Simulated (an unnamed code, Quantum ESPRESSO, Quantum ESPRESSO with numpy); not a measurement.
# Quantum ESPRESSO and the unnamed code on the carriers of KLiH2 (invented, alpha-NaFeO2 type), part 3 of 4

Aim: do two plane-wave programs agree on the gap, masses and deformation potentials of KLiH2 (invented, alpha-NaFeO2 type)?

Quantum ESPRESSO 7.5 and the unnamed code; DFT LDA, scalar-relativistic, plane waves, GBRV ultrasoft pseudopotentials (the session's first sound run).

So far, gap (eV): step 4 (effective masses, Quantum ESPRESSO) 2.79.

## (5) Transport from the interpolated bands, Quantum ESPRESSO

The bands are interpolated by star functions and summed on a fine mesh. With rigid bands and one relaxation time τ, the Seebeck coefficient is free of τ and the conductivities scale with it.

This step: DFT LDA, scalar-relativistic, plane waves, GBRV ultrasoft pseudopotentials (Quantum ESPRESSO with numpy post-processing).

This step gave:

| Property | Result |
| --- | --- |
| hole density-of-states mass at 300 K | 3.48 m_e, all valleys |
| electron density-of-states mass at 300 K | 0.676 m_e, all valleys; rough where light |
| gap used | 2.792 eV |

Mean of the diagonal. Table of Seebeck coefficient by n-type doping:

```tsv
n-type doping (cm^-3)	300 K (μV/K)	600 K (μV/K)	900 K (μV/K)
1.0e17	-708	-872	-936
1.0e18	-511	-674	-737
3.0e18	-419	-579	-643
1.0e19	-326	-477	-539
3.0e19	-254	-385	-445
1.0e20	-190	-289	-344
3.0e20	-133	-208	-255
1.0e21	-73.3	-126	-163
```

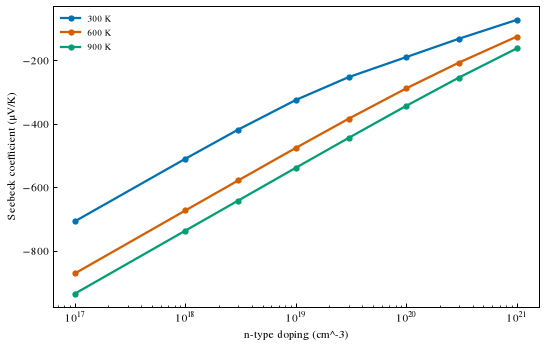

Seebeck coefficient against n-type doping.

Mean of the diagonal. Table of Seebeck coefficient by p-type doping:

```tsv
p-type doping (cm^-3)	300 K (μV/K)	600 K (μV/K)	900 K (μV/K)
1.0e17	846	938	990
1.0e18	648	739	792
3.0e18	553	645	697
1.0e19	450	541	593
3.0e19	356	447	499
1.0e20	255	344	396
3.0e20	168	254	303
1.0e21	92.6	163	206
```

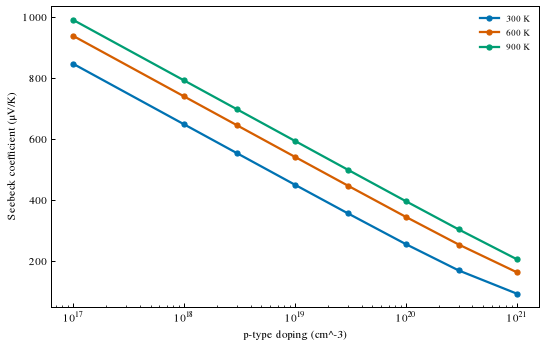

Seebeck coefficient against p-type doping.

Settings: bands on 12×12×12 points, 1083 star functions (5 a point), sums on 81×81×81; no shift of the gap.

## (6) Deformation potentials, Quantum ESPRESSO

Levels of different cells share no zero. Differences between bands need none; single edges are taken against the potential at the nuclei and a deep semicore band.

This step gave:

- modulus for uniform scaling (Voigt): 22.9 GPa
- conduction volume potential: 2.14 eV, from the deepest semicore band
- valence volume potential: 1.907 eV, from the deepest semicore band
- longitudinal constants: 30.6, 30.6, 62.1 GPa, along x, y and z of the run's Cartesian frame, ions relaxed
- effective acoustic potentials: 4.32, 2.94 eV, electrons and holes, as the scattering model takes them: the volume part, with a shear part where a uniaxial potential or b and d were obtained; below cubic symmetry the r.m.s. over the strain directions that were run, each counted once
- bulk modulus: 22.3 GPa
- volume deformation potential of the gap: 0.232 eV, dE_gap/dlnV
- pressure coefficient of the gap: -36 meV/GPa

Central differences at +-0.01; hydro per unit volume strain; mean over a degenerate set; potential at the nuclei: smooth potential under a Gaussian of 0.2 Å, mean over atoms; neither reference gives absolute potentials. Deformation, by row:

```tsv
strain	band	point	kx (Å⁻¹)	ky (Å⁻¹)	kz (Å⁻¹)	dE/d(strain), from the electrostatic potential at the nuclei (eV)	the same from the deepest semicore band (eV)	lowest branch less the mean (eV)	highest branch less the mean (eV)
hydro	conduction	Γ	0	0	0	0.391	2.14	-	-
hydro	conduction	F	0.948	0.547	-0.37	1.133	2.882	-	-
hydro	conduction	L	0	-1.095	0.185	1.74	3.488	-	-
hydro	valence	L	0	-1.095	0.185	0.159	1.907	-	-
xx	conduction	Γ	0	0	0	2.171	5.216	-	-
xx	conduction	F	0.948	0.547	-0.37	1.415	4.46	-	-
xx	conduction	F	0	-1.095	-0.37	0.333	3.378	-	-
xx	conduction	L	0	-1.095	0.185	3.881	6.926	-	-
xx	conduction	L	-0.948	0.547	0.185	1.323	4.368	-	-
xx	valence	L	0	-1.095	0.185	4.035	7.08	-	-
xx	valence	L	-0.948	0.547	0.185	-2.523	0.523	-	-
zz	conduction	Γ	0	0	0	-2.771	-3.178	-	-
zz	conduction	F	0.948	0.547	-0.37	1.389	0.981	-	-
zz	conduction	L	0	-1.095	0.185	0.977	0.57	-	-
zz	valence	L	0	-1.095	0.185	1.066	0.658	-	-
```

One per cent more volume, by uniform scaling, moves the gap of 2.79 eV by +2 meV.

## (7) Zone-centre phonons and dielectric response, Quantum ESPRESSO

Polar scattering is set by the two dielectric constants and the longitudinal optical modes, which linear response at the zone centre gives.

This step: DFT LDA, scalar-relativistic, plane waves, GBRV ultrasoft pseudopotentials (Quantum ESPRESSO 7.5).

ph.in reads:

```
phonons
&inputph
   prefix = 'x'
   outdir = './tmp'
   fildyn = 'g.dyn'
   tr2_ph = 1.0d-16
   epsil = .true.
/
0.000000000 0.000000000 0.000000000
```

scf.in reads:

```
&control
   calculation = 'scf'
   prefix = 'x'
   outdir = './tmp'
   pseudo_dir = './pseudo'
   tprnfor = .true.
   tstress = .true.
/
&system
   ibrav = 0
   nat = 4
   ntyp = 3
   ecutwfc = 45.0
   ecutrho = 270.0
   occupations = 'fixed'
   nbnd = 9
/
&electrons
   conv_thr = 1.0d-12
   mixing_beta = 0.7
   electron_maxstep = 100
/
ATOMIC_SPECIES
 Li      6.9400  Li.upf
 K      39.0983  K.upf
 H       1.0080  H.upf
CELL_PARAMETERS angstrom
     1.656509490    0.956386200    5.654384243
    -1.656509490    0.956386200    5.654384243
     0.000000000   -1.912772400    5.654384243
ATOMIC_POSITIONS crystal
 Li     0.000000000   0.000000000   0.000000000
 K      0.500000000   0.500000000   0.500000000
 H      0.269743421   0.269743421   0.269743421
 H      0.730256579   0.730256579   0.730256579
K_POINTS automatic
 9 9 9 0 0 0
```

The run is started by

```sh
$ OMP_NUM_THREADS=1 mpirun -n 4 ph.x -nk 4 -in ph.in > ph.out
```

What it wrote:

```text
[banner, memory and clock lines left out]
Program PHONON v.7.5

     ./tmp/x.save/

     IMPORTANT: XC functional enforced from input :
     Exchange-correlation= PZ
                           (   1   1   0   0   0   0   0)
     Any further DFT definition will be discarded
     Please, verify this is what you really want

     G-vector sticks info

     Reading collected, re-writing distributed wavefunctions in ./tmp/

     Number and degeneracy of irreps per q-point
       N         xq(1)         xq(2)         xq(3)   N irreps
       1   0.000000000   0.000000000   0.000000000       8
        1   2   1   1   1   2   2   2

     Calculation of q =    0.0000000   0.0000000   0.0000000

     phonons

     bravais-lattice index     =            0
     lattice parameter (alat)  =      11.2801  a.u.
     unit-cell volume          =     362.7107 (a.u.)^3
     number of atoms/cell      =            4
     number of atomic types    =            3
     kinetic-energy cut-off    =      45.0000  Ry
     charge density cut-off    =     270.0000  Ry
     convergence threshold     =      1.0E-16
     beta                      =       0.7000
     number of iterations used =            4
     Exchange-correlation= PZ
                           (   1   1   0   0   0   0   0)

     celldm(1)=   11.28006  celldm(2)=    0.00000  celldm(3)=    0.00000
     celldm(4)=    0.00000  celldm(5)=    0.00000  celldm(6)=    0.00000

     crystal axes: (cart. coord. in units of alat)
               a(1) = (  0.2775  0.1602  0.9473 )
               a(2) = ( -0.2775  0.1602  0.9473 )
               a(3) = (  0.0000 -0.3204  0.9473 )

     reciprocal axes: (cart. coord. in units 2 pi/alat)
               b(1) = (  1.8017  1.0402  0.3519 )
               b(2) = ( -1.8017  1.0402  0.3519 )
               b(3) = (  0.0000 -2.0805  0.3519 )

     Atoms inside the unit cell:

     Cartesian axes

     site n.  atom      mass           positions (alat units)
        1  Li      6.9400   tau(    1) = (    0.00000    0.00000    0.00000  )
        2  K      39.0983   tau(    2) = (    0.00000    0.00000    1.42090  )
        3  H       1.0080   tau(    3) = (    0.00000    0.00000    0.76656  )
        4  H       1.0080   tau(    4) = (    0.00000    0.00000    2.07525  )

     Computing dynamical matrix for
                    q = (   0.0000000   0.0000000   0.0000000 )

     13 Sym.Ops. (with q -> -q+G )

     G cutoff =  870.2156  (  27205 G-vectors)     FFT grid: ( 60, 60, 60)
     G cutoff =  580.1437  (  14829 G-vectors)  smooth grid: ( 50, 50, 50)
     number of k points=    85
                       cart. coord. in units 2pi/alat
        k(    1) = (   0.0000000   0.0000000   0.0000000), wk =   0.0027435
        k(    2) = (   0.0000000  -0.2311615   0.0390988), wk =   0.0164609
        k(    3) = (   0.0000000  -0.4623230   0.0781976), wk =   0.0164609
        k(    4) = (   0.0000000  -0.6934845   0.1172964), wk =   0.0164609
        k(    5) = (   0.0000000  -0.9246459   0.1563952), wk =   0.0164609
        k(    6) = (  -0.2001917  -0.1155807   0.0781976), wk =   0.0164609
        k(    7) = (  -0.2001917  -0.3467422   0.1172964), wk =   0.0329218
        k(    8) = (  -0.2001917  -0.5779037   0.1563952), wk =   0.0329218
        k(    9) = (  -0.2001917  -0.8090652   0.1954940), wk =   0.0329218
        k(   10) = (  -0.2001917   1.0402267  -0.1172964), wk =   0.0329218
        k(   11) = (  -0.2001917   0.8090652  -0.0781976), wk =   0.0329218
        k(   12) = (  -0.2001917   0.5779037  -0.0390988), wk =   0.0329218
        k(   13) = (  -0.2001917   0.3467422  -0.0000000), wk =   0.0164609
        k(   14) = (  -0.4003834  -0.2311615   0.1563952), wk =   0.0164609
        k(   15) = (  -0.4003834  -0.4623230   0.1954940), wk =   0.0329218
        k(   16) = (  -0.4003834  -0.6934845   0.2345928), wk =   0.0329218
[...]
k(   78) = (  -0.0000000   1.6181304   0.0781976), wk =   0.0164609
        k(   79) = (  -0.0000000   1.3869689   0.1172964), wk =   0.0164609
        k(   80) = (  -0.2001917  -0.1155807   0.4300868), wk =   0.0164609
        k(   81) = (  -0.2001917   1.7337111   0.1172964), wk =   0.0329218
        k(   82) = (  -0.2001917   1.5025496   0.1563952), wk =   0.0329218
        k(   83) = (   1.4013420   0.8090652  -0.1954940), wk =   0.0164609
        k(   84) = (  -0.0000000   0.0000000   0.4691856), wk =   0.0054870
        k(   85) = (  -0.0000000   1.8492919   0.1563952), wk =   0.0164609

     PseudoPot. # 1 for Li read from file:
     ./pseudo/Li.upf
     Pseudo is Ultrasoft, Zval =  3.0
     Using radial grid of  751 points,  5 beta functions with:
                l(1) =   0
                l(2) =   0
                l(3) =   0
                l(4) =   1
                l(5) =   1
     Q(r) pseudized with 10 coefficients,  rinner =    1.150   1.150   1.150

     PseudoPot. # 2 for K  read from file:
     ./pseudo/K.upf
     Pseudo is Ultrasoft + core correction, Zval =  9.0
     Using radial grid of  841 points,  6 beta functions with:
                l(1) =   0
                l(2) =   0
                l(3) =   1
                l(4) =   1
                l(5) =   2
                l(6) =   2
     Q(r) pseudized with  6 coefficients,  rinner =    1.500   1.500   1.500
                                                       1.500   1.500

     PseudoPot. # 3 for H  read from file:
     ./pseudo/H.upf
     Pseudo is Ultrasoft, Zval =  1.0
     Using radial grid of  615 points,  2 beta functions with:
                l(1) =   0
                l(2) =   0
     Q(r) pseudized with  8 coefficients,  rinner =    0.700

     Mode symmetry, D_3d (-3m)  point group:

     Electric field:
     Dielectric constant
     Born effective charges as d Force / d E

     Atomic displacements:
     There are    8 irreducible representations

     Representation     1      1 modes -  To be done

     Representation     2      2 modes -  To be done

     Representation     3      1 modes -  To be done

     Representation     4      1 modes -  To be done

     Representation     5      1 modes -  To be done

     Representation     6      2 modes -  To be done

     Representation     7      2 modes -  To be done

     Representation     8      2 modes -  To be done

     Alpha used in Ewald sum =   2.7000

     Electric Fields Calculation

      thresh= 1.000E-02 alpha_mix =  0.700 |ddv_scf|^2 =  1.132E-08

      thresh= 1.064E-05 alpha_mix =  0.700 |ddv_scf|^2 =  3.534E-10

      thresh= 1.880E-06 alpha_mix =  0.700 |ddv_scf|^2 =  4.709E-11

      thresh= 6.862E-07 alpha_mix =  0.700 |ddv_scf|^2 =  5.373E-12

      thresh= 2.318E-07 alpha_mix =  0.700 |ddv_scf|^2 =  5.066E-13

[...]
Ez  (        0.00000        0.00000       -0.92616 )
           atom    4  H     Mean Z*:       -0.98358
      Ex  (       -1.01229       -0.00000       -0.00000 )
      Ey  (        0.00000       -1.01229       -0.00000 )
      Ez  (       -0.00000        0.00000       -0.92616 )

          Effective charges Sum: Mean:       -0.01128
             -0.01131        0.00000        0.00000
             -0.00000       -0.01131        0.00000
              0.00000        0.00000       -0.01122

          Effective charges (d Force / dE) in cartesian axis with asr applied:
           atom    1  Li    Mean Z*:        1.00393
      E*x (        1.11104        0.00000       -0.00000 )
      E*y (       -0.00000        1.11104        0.00000 )
      E*z (       -0.00000       -0.00000        0.78972 )
           atom    2  K     Mean Z*:        0.95759
      E*x (        0.90789       -0.00000        0.00000 )
      E*y (        0.00000        0.90789       -0.00000 )
      E*z (       -0.00000       -0.00000        1.05699 )
           atom    3  H     Mean Z*:       -0.98076
      E*x (       -1.00946        0.00000       -0.00000 )
      E*y (        0.00000       -1.00946       -0.00000 )
      E*z (        0.00000        0.00000       -0.92336 )
           atom    4  H     Mean Z*:       -0.98076
      E*x (       -1.00946        0.00000       -0.00000 )
      E*y (        0.00000       -1.00946       -0.00000 )
      E*z (       -0.00000        0.00000       -0.92336 )

     Representation #   1 mode #   1

     Self-consistent Calculation

      thresh= 1.000E-02 alpha_mix =  0.700 |ddv_scf|^2 =  2.463E-07

      thresh= 4.963E-05 alpha_mix =  0.700 |ddv_scf|^2 =  7.847E-08

      thresh= 2.801E-05 alpha_mix =  0.700 |ddv_scf|^2 =  2.784E-11

      thresh= 5.276E-07 alpha_mix =  0.700 |ddv_scf|^2 =  8.192E-12

      thresh= 2.862E-07 alpha_mix =  0.700 |ddv_scf|^2 =  8.225E-15

      thresh= 9.069E-09 alpha_mix =  0.700 |ddv_scf|^2 =  2.631E-16

      thresh= 1.622E-09 alpha_mix =  0.700 |ddv_scf|^2 =  6.114E-18

     End of self-consistent calculation

     Convergence has been achieved

     Representation #   2 modes #   2   3

     Self-consistent Calculation

      thresh= 1.000E-02 alpha_mix =  0.700 |ddv_scf|^2 =  1.526E-09

[...]
End of self-consistent calculation

     Convergence has been achieved

     Representation #   3 mode #   4

     Self-consistent Calculation

[...]
End of self-consistent calculation

     Convergence has been achieved

     Representation #   4 mode #   5

     Self-consistent Calculation

[...]
End of self-consistent calculation

     Convergence has been achieved

     Representation #   5 mode #   6

     Self-consistent Calculation

[...]
End of self-consistent calculation

     Convergence has been achieved

     Representation #   6 modes #   7   8

     Self-consistent Calculation

[...]
End of self-consistent calculation

     Convergence has been achieved

     Representation #   7 modes #   9  10

     Self-consistent Calculation

[...]
thresh= 1.773E-08 alpha_mix =  0.700 |ddv_scf|^2 =  1.199E-15

      thresh= 3.462E-09 alpha_mix =  0.700 |ddv_scf|^2 =  9.303E-18

     End of self-consistent calculation

     Convergence has been achieved

     Representation #   8 modes #  11  12

     Self-consistent Calculation

      thresh= 1.000E-02 alpha_mix =  0.700 |ddv_scf|^2 =  2.978E-08

      thresh= 1.726E-05 alpha_mix =  0.700 |ddv_scf|^2 =  1.305E-09

      thresh= 3.613E-06 alpha_mix =  0.700 |ddv_scf|^2 =  2.077E-12

      thresh= 1.441E-07 alpha_mix =  0.700 |ddv_scf|^2 =  4.194E-14

      thresh= 2.048E-08 alpha_mix =  0.700 |ddv_scf|^2 =  2.175E-15

      thresh= 4.663E-09 alpha_mix =  0.700 |ddv_scf|^2 =  6.302E-18

     End of self-consistent calculation

     Convergence has been achieved

     Number of q in the star =    1
     List of q in the star:
          1   0.000000000   0.000000000   0.000000000

          Dielectric constant in cartesian axis

          (       3.696305754       0.000000000       0.000000000 )
          (      -0.000000000       3.696305753       0.000000000 )
          (      -0.000000000      -0.000000000       3.562091948 )

          Effective charges (d Force / dE) in cartesian axis without acoustic sum rule applied (asr)

           atom    1  Li    Mean Z*:        1.00111
      Ex  (        1.10821       -0.00000       -0.00000 )
      Ey  (       -0.00000        1.10821        0.00000 )
      Ez  (       -0.00000        0.00000        0.78692 )
           atom    2  K     Mean Z*:        0.95477
      Ex  (        0.90506       -0.00000        0.00000 )
      Ey  (        0.00000        0.90506       -0.00000 )
      Ez  (        0.00000       -0.00000        1.05419 )
           atom    3  H     Mean Z*:       -0.98358
      Ex  (       -1.01229       -0.00000       -0.00000 )
      Ey  (        0.00000       -1.01229       -0.00000 )
      Ez  (        0.00000        0.00000       -0.92616 )
           atom    4  H     Mean Z*:       -0.98358
      Ex  (       -1.01229       -0.00000       -0.00000 )
      Ey  (        0.00000       -1.01229       -0.00000 )
      Ez  (       -0.00000        0.00000       -0.92616 )

          Effective charges Sum: Mean:       -0.01128
             -0.01131        0.00000        0.00000
             -0.00000       -0.01131        0.00000
              0.00000        0.00000       -0.01122

          Effective charges (d Force / dE) in cartesian axis with asr applied:
           atom    1  Li    Mean Z*:        1.00393
      E*x (        1.11104        0.00000       -0.00000 )
      E*y (       -0.00000        1.11104        0.00000 )
      E*z (       -0.00000       -0.00000        0.78972 )
           atom    2  K     Mean Z*:        0.95759
      E*x (        0.90789       -0.00000        0.00000 )
      E*y (        0.00000        0.90789       -0.00000 )
      E*z (       -0.00000       -0.00000        1.05699 )
           atom    3  H     Mean Z*:       -0.98076
      E*x (       -1.00946        0.00000       -0.00000 )
      E*y (        0.00000       -1.00946       -0.00000 )
      E*z (        0.00000        0.00000       -0.92336 )
           atom    4  H     Mean Z*:       -0.98076
      E*x (       -1.00946        0.00000       -0.00000 )
      E*y (        0.00000       -1.00946       -0.00000 )
      E*z (       -0.00000        0.00000       -0.92336 )

     Diagonalizing the dynamical matrix

     q = (    0.000000000   0.000000000   0.000000000 )

 **************************************************************************
     freq (    1) =      -0.343605 [THz] =     -11.461437 [cm-1]
     freq (    2) =       0.304752 [THz] =      10.165433 [cm-1]
     freq (    3) =       0.304752 [THz] =      10.165433 [cm-1]
     freq (    4) =       3.228232 [THz] =     107.682217 [cm-1]
     freq (    5) =       3.228232 [THz] =     107.682217 [cm-1]
     freq (    6) =      10.420464 [THz] =     347.589256 [cm-1]
     freq (    7) =      13.863672 [THz] =     462.442330 [cm-1]
     freq (    8) =      13.863672 [THz] =     462.442330 [cm-1]
     freq (    9) =      18.513787 [THz] =     617.553449 [cm-1]
     freq (   10) =      18.513787 [THz] =     617.553449 [cm-1]
     freq (   11) =      18.920501 [THz] =     631.119969 [cm-1]
     freq (   12) =      27.396976 [THz] =     913.864735 [cm-1]
 **************************************************************************

     Mode symmetry, D_3d (-3m)  point group:

     freq (   1-   1) =        -11.5  [cm-1]   --> A_2u L_2'       I
     freq (   2-   3) =         10.2  [cm-1]   --> E_u  L_3'       I
     freq (   4-   5) =        107.7  [cm-1]   --> E_u  L_3'       I
     freq (   6-   6) =        347.6  [cm-1]   --> A_2u L_2'       I
     freq (   7-   8) =        462.4  [cm-1]   --> E_u  L_3'       I
     freq (   9-  10) =        617.6  [cm-1]   --> E_g  L_3        R
     freq (  11-  11) =        631.1  [cm-1]   --> A_2u L_2'       I
     freq (  12-  12) =        913.9  [cm-1]   --> A_1g L_1        R
```

ε∞:

```
3.70 0.00 0.00
0.00 3.70 0.00
0.00 0.00 3.56
```

Born charge (rows field, columns displacement), before the sum rule (e), principal values of the symmetric part by kind of site:

```tsv
atom	atoms with these values	low	middle	high	mean
Li1	1	0.79	1.11	1.11	1.00
K2	1	0.91	0.91	1.05	0.95
H3	2	-1.01	-1.01	-0.93	-0.98
```

In full for Li1:

```
1.11 0.00 0.00
0.00 1.11 0.00
0.00 0.00 0.79
```

Normalised displacements of the dynamical-matrix file; no sum rule. The modes at Γ (shares of kinetic energy by element, %) (negative means imaginary):

```tsv
mode	frequency (cm⁻¹)	symmetry	Li %	K %	H %
1	-11.5	A_2u L_2' I	14	81	4
2	10.2	E_u L_3' I	14	82	4
3	10.2	E_u L_3' I	14	82	4
4	107.7	E_u L_3' I	86	14	0
5	107.7	E_u L_3' I	86	14	0
6	347.6	A_2u L_2' I	77	18	5
7	462.4	E_u L_3' I	0	4	96
8	462.4	E_u L_3' I	0	4	96
9	617.6	E_g L_3 R	0	0	100
10	617.6	E_g L_3 R	0	0	100
11	631.1	A_2u L_2' I	8	1	91
12	913.9	A_1g L_1 R	0	0	100
```

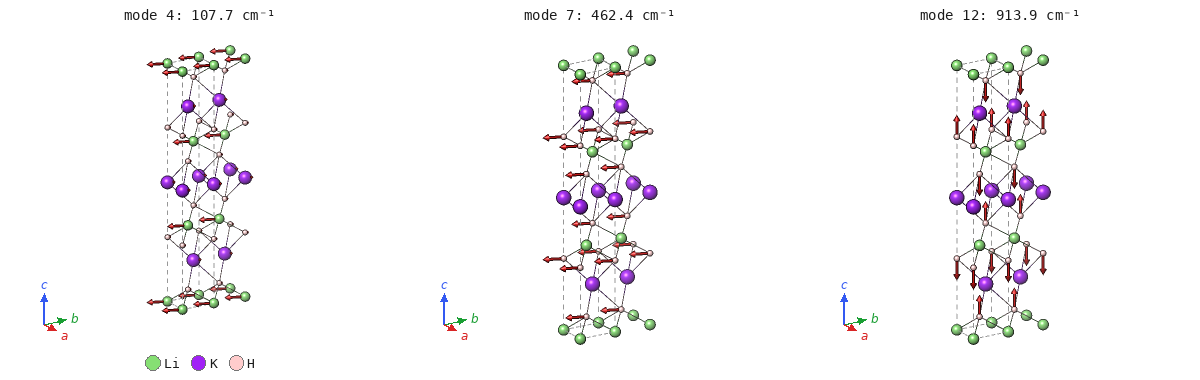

Displacement patterns of modes 4, 7 and 12 at Γ; arrows are exaggerated. Bonds to atoms that aren't drawn are left out. 1×2×1 conventional cells are drawn. Some periodic images of atoms are drawn too.

(Continued in part 4 of 4.)

[Launcher and loader lines and one remark on files are left out of these logs.]

[Logs are printed without paths, hosts, clocks, repeated set-up lines and the standing remarks that a program may print on its own settings, such as how far it seeks lower states.]

[Hosts, paths, dates, database ids (printed as entryN), source tags and the programs' standing remarks are cut or masked in the printed files.]
